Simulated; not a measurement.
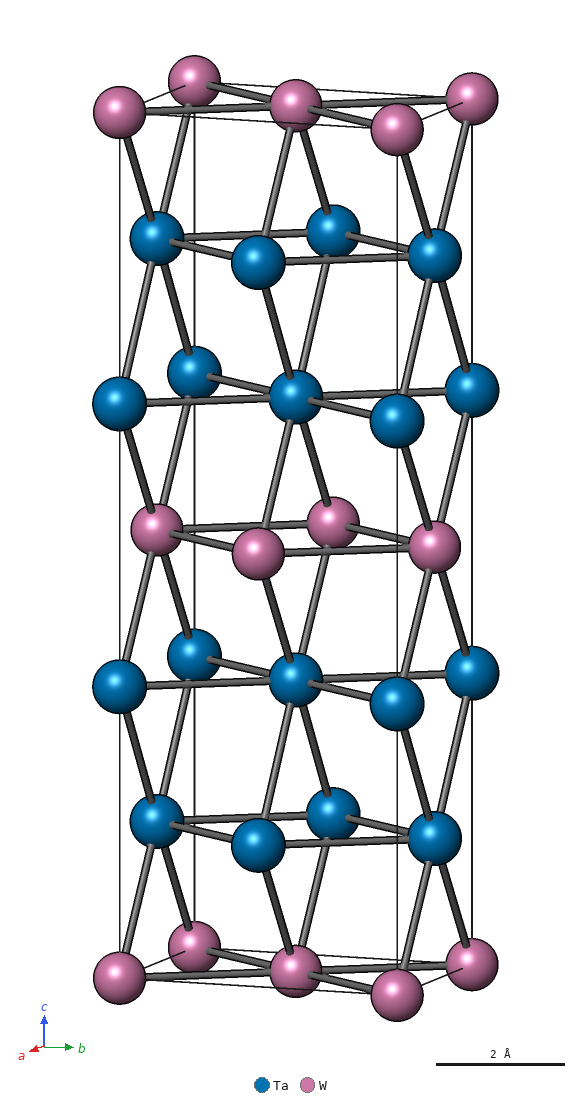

The image is a ball-and-stick drawing of a crystal, viewed slightly off an axis. The conventional unit cell is outlined; an atom on or near a face, edge or corner is repeated at each equivalent position.

Ta$_{2}$W, space group Fmmm (No. 69), a = 3.250 Å, b = 4.675 Å, c = 13.774 Å, α = 90.00°, β = 90.00°, γ = 90.00°. Provenance: a structure type filled with these elements by a generator (whether the compound takes this form wasn't checked). Earlier steps of the study, as a rule a relaxation of our own, may have changed the cell and positions, so they can lie some per cent off the listed ones. It went into a calculation with the program.

This one geometry was computed with an electronic-structure code (DFT, plane waves, PAW) at three levels of theory: PBE, r2SCAN and LDA.

**Which level gives the highest pressure at this volume, and what does that say about its equilibrium volume?**

Highest: PBE (0.0 GPa), which points to the largest equilibrium volume. Lowest, with the smallest volume: LDA (-12.6 GPa). Levels within 0.5 GPa of each other can't be told apart.

**How does the band gap change with the level of theory?**

All levels give a metal.

**Collect the results in a table.**

| level | cutoff (eV) | k-mesh of the run's cell | gap (eV) | pressure (GPa) |
| --- | --- | --- | --- | --- |
| PBE | 420 | 18×18×18 | metal | 0.0 |
| r2SCAN | 500 | 18×18×18 | metal | -3.2 |
| LDA | 420 | 18×18×18 | metal | -12.6 |

Gaps are taken on the k-mesh, the band path or extra points of each run.

Wall times with 3 atoms in the input: LDA single point, 1.7 min; PBE single point, 1.8 min; r2SCAN single point, 3.1 min. They ran on one thread of Intel Xeon 6975P-C (Granite Rapids). Launch command: `dft run input.yaml --threads 1 --pin off --max-ram 3072MiB --backend cpu --events-out ev --progress --plain --runs-dir out`. Each time covers all that its run computed. The hosts were shared, and the program was a development build.
